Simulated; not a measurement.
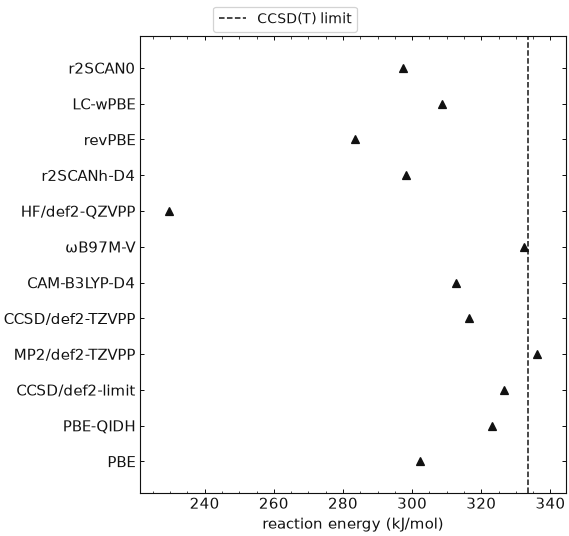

Electronic reaction energy of CH₇NSi (NC[SiH3]) → CH₄N ([CH2]N) [doublet] + SiH₃ ([SiH3]) [doublet] (SMILES in brackets) at several levels (functionals in def2-TZVPP unless a basis is named), isolated molecules at PBE0-D4 triple-zeta geometries, minima by their frequencies, no zero-point or thermal terms. The line is frozen-core CCSD(T) at the basis limit (MP2 extrapolated from triple and quadruple zeta, plus CCSD(T) less MP2 in a smaller set). PBE-QIDH holds a correlation term that converges slowly with the basis, so part of the distance to the limit is basis error. No dispersion term is added to r2SCAN0, LC-wPBE, revPBE, PBE-QIDH and PBE. The distance of CCSD/def2-TZVPP and MP2/def2-TZVPP to the limit includes basis error. The limit lies 10.1 kJ/mol from CCSD(T)/def2-TZVPP, so the line itself is uncertain by a part of that.

> What range do the values span, the line included?

From 229.7 kJ/mol (HF/def2-QZVPP) to 336.1 kJ/mol (MP2/def2-TZVPP).

> Give the values.

```csv
level,kJ/mol,less CCSD(T) limit
r2SCAN0,297.2,−36.2
LC-wPBE,308.7,−24.7
revPBE,283.4,−50.1
r2SCANh-D4,298.3,−35.1
HF/def2-QZVPP,229.7,−103.7
ωB97M-V,332.4,−1.0
CAM-B3LYP-D4,312.6,−20.8
CCSD/def2-TZVPP,316.4,−17.1
MP2/def2-TZVPP,336.1,2.6
CCSD/def2-limit,326.5,−7.0
PBE-QIDH,323.2,−10.3
PBE,302.3,−31.1
CCSD(T) limit,333.5,0.0
```
